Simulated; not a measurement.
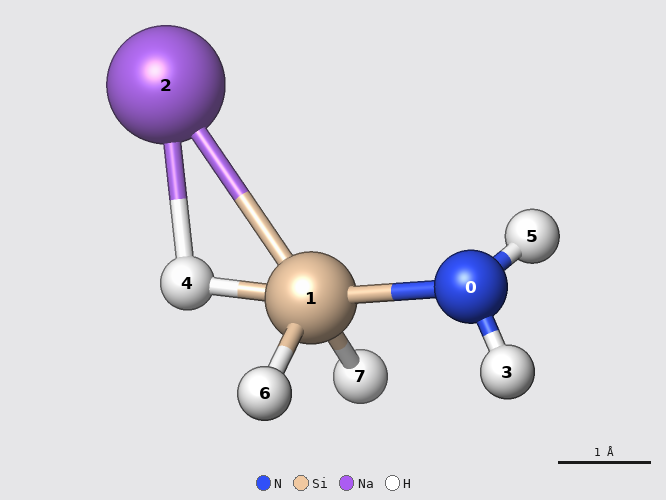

The picture shows the input geometry. Atoms are numbered from 0, in the order of the input.

Input:

```yaml
crystal:
  periodic: [false, false, false]
  atoms:
    - {symbol: N, position_ang: [-0.615935, 0.820996, -0.240636]}
    - {symbol: Si, position_ang: [0.487261, -0.762513, 0.113025]}
    - {symbol: Na, position_ang: [2.282864, -0.908784, 2.349738]}
    - {symbol: H, position_ang: [-1.180550, 0.676755, -1.075611]}
    - {symbol: H, position_ang: [1.526609, -1.668976, 0.451374]}
    - {symbol: H, position_ang: [-1.254509, 1.023646, 0.525054]}
    - {symbol: H, position_ang: [1.015175, -0.807366, -1.289407]}
    - {symbol: H, position_ang: [-0.680458, -1.697441, 0.013658]}
basis:
  gaussian: {orbitals: def2-SVP}
total_charge: 1
hamiltonian: {xc: pbe, dispersion: d4}
relax: {f_tol: 0.03, max_steps: 250}
```

Command:

```sh
dft run in.yaml --threads 2 --pin off --events-out ev --progress --plain --max-ram 4352MiB
```

What the program printed (its end):

```
mean field -13846.38958253 eV, -508.8454317382 hartree, gradient 1.9e-5 eV, S^2 0.000000; 1 other end points of the search recorded, 0 dependent functions left out
the calculation of the forces begins
reference -13846.38964191 eV, -508.8454339201 hartree; 18, 18 occupied and 54, 54 virtual orbitals, 833 factors
Total energy: -13846.50063925 eV, -508.8495129973 hartree
Atom 0 at    -0.065778     0.349133     0.469423 Å, force     0.015210     0.025069     0.016357 eV/Å
Atom 1 at     0.175845    -1.251018    -0.370854 Å, force    -0.006859    -0.022101    -0.019244 eV/Å
Atom 2 at     1.889676     1.201146     1.459639 Å, force    -0.012769    -0.001854    -0.004397 eV/Å
Atom 3 at    -0.446250     1.038999    -0.200119 Å, force    -0.008302    -0.008171     0.015552 eV/Å
Atom 4 at     0.736773    -2.157679     0.684293 Å, force     0.001314     0.003464    -0.007313 eV/Å
Atom 5 at    -0.804799     0.259674     1.187259 Å, force     0.010432     0.005905    -0.018805 eV/Å
Atom 6 at     1.192628    -0.973954    -1.437986 Å, force    -0.000246    -0.003095     0.015172 eV/Å
Atom 7 at    -1.097637    -1.789984    -0.944459 Å, force     0.001220     0.000782     0.002678 eV/Å
Dipole moment:     0.711344     1.039245     0.772274 e Å
```

Timing: the run behind this (8 atoms in its input) took 44 s of wall time on 2 threads of Arm Neoverse V1. The host was shared with other jobs. The program was a development build.
